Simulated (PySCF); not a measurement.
## Electronic structure of C$_{6}$H$_{14}$ClFSi in real space

```yaml
atoms:
  - { symbol: C, position_ang: [3.3444, -0.7451, -0.0058] }
  - { symbol: C, position_ang: [2.6089, 0.3401, 0.7753] }
  - { symbol: Si, position_ang: [0.8115, -0.1001, 1.1898] }
  - { symbol: F, position_ang: [0.2420, 1.1227, 2.0945] }
  - { symbol: C, position_ang: [-0.2345, -0.2991, -0.3845] }
  - { symbol: C, position_ang: [-1.7387, -0.4916, -0.1613] }
  - { symbol: C, position_ang: [-2.4115, -1.0045, -1.4338] }
  - { symbol: C, position_ang: [-2.4061, 0.7932, 0.3173] }
  - { symbol: Cl, position_ang: [-2.2519, 2.1049, -0.8797] }
  - { symbol: H, position_ang: [4.3736, -0.4492, -0.2001] }
  - { symbol: H, position_ang: [2.8591, -0.9298, -0.9613] }
  - { symbol: H, position_ang: [3.3598, -1.6775, 0.5536] }
  - { symbol: H, position_ang: [3.1499, 0.5364, 1.7024] }
  - { symbol: H, position_ang: [2.6388, 1.2701, 0.2029] }
  - { symbol: H, position_ang: [0.6629, -1.2417, 2.0895] }
  - { symbol: H, position_ang: [0.1370, -1.1669, -0.9325] }
  - { symbol: H, position_ang: [-0.0952, 0.5586, -1.0464] }
  - { symbol: H, position_ang: [-1.8921, -1.2288, 0.6363] }
  - { symbol: H, position_ang: [-2.2620, -0.2999, -2.2482] }
  - { symbol: H, position_ang: [-3.4808, -1.1309, -1.2781] }
  - { symbol: H, position_ang: [-1.9916, -1.9644, -1.7244] }
  - { symbol: H, position_ang: [-3.4754, 0.6421, 0.4686] }
  - { symbol: H, position_ang: [-1.9528, 1.1592, 1.2358] }
```

Geometry: GFN2-xTB.

All numbers below come from PBE0/pcSseg-1, SCF density, gas phase, non-relativistic in PySCF.

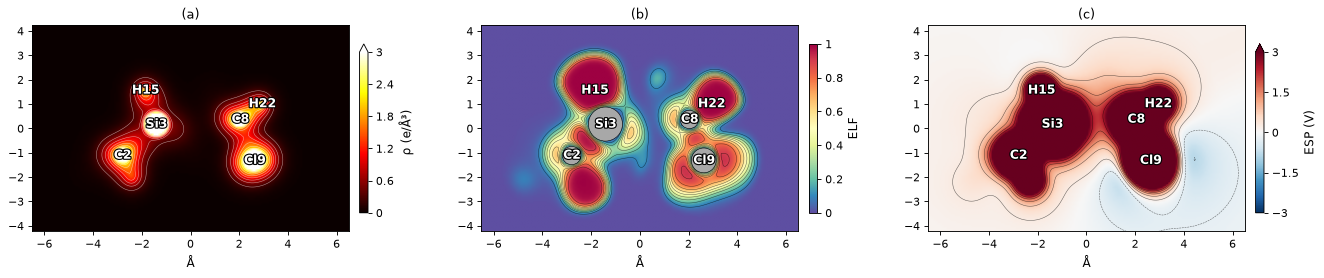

Figure 1. (a) total electron density; (b) electron localisation function; (c) molecular electrostatic potential on the plane of atoms Cl9, C8 and H22. Grey discs cover the atomic cores in the ELF map.

### What does the map show?

- Atoms in the plane: C, Si, Cl and H.
- C–Cl (1.78 Å): ρ at the midpoint is about 1.3 e/Å³; the ELF peaks at about 0.90 between the atoms, as expected for a covalent bond.
- C–Si (1.90 Å): ρ at the midpoint is about 0.95 e/Å³; the ELF peaks at about 0.95 between the atoms; a shared electron pair.
- C–H (1.09 Å): ρ at the midpoint is about 2 e/Å³; the ELF climbs to about 1 towards the hydrogen, as it does in any bond to H: an ordinary covalent bond to hydrogen.
- Si–H (1.46 Å): ρ is about 0.82 e/Å³ halfway; the ELF climbs to about 1 towards the hydrogen.
- The ELF also peaks beside Cl9, away from the bonds: lone-pair regions.
- In this plane, outside the dense part of the molecule, the potential is most negative (−0.8 V) near Cl9.

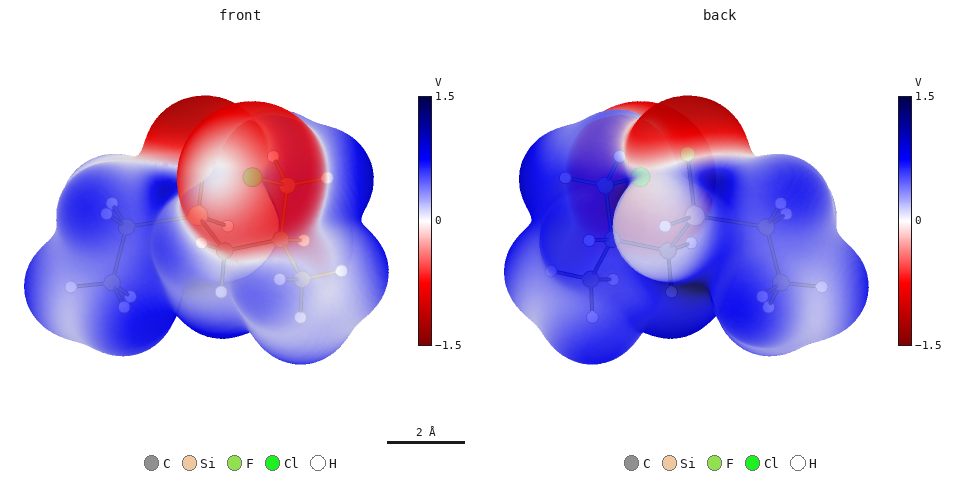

Figure 2. The molecular electrostatic potential painted on the density surface at 0.002 e/bohr³, seen from the front and from behind; red is negative and blue positive.

### Where is the surface potential most negative and most positive?

The most negative region (about −1.2 V) lies over F4, the most positive (about +1.3 V) over Si3.

### How polar is the molecule by this calculation?

Its dipole moment is 2.75 D.

The PBE0/pcSseg-1 NMR shielding run behind this (23 atoms in its input) took 2 min (wall time) on one thread of Arm Neoverse N1, with a peak memory of 1 GiB. The host was shared with other jobs, which can slow a run.
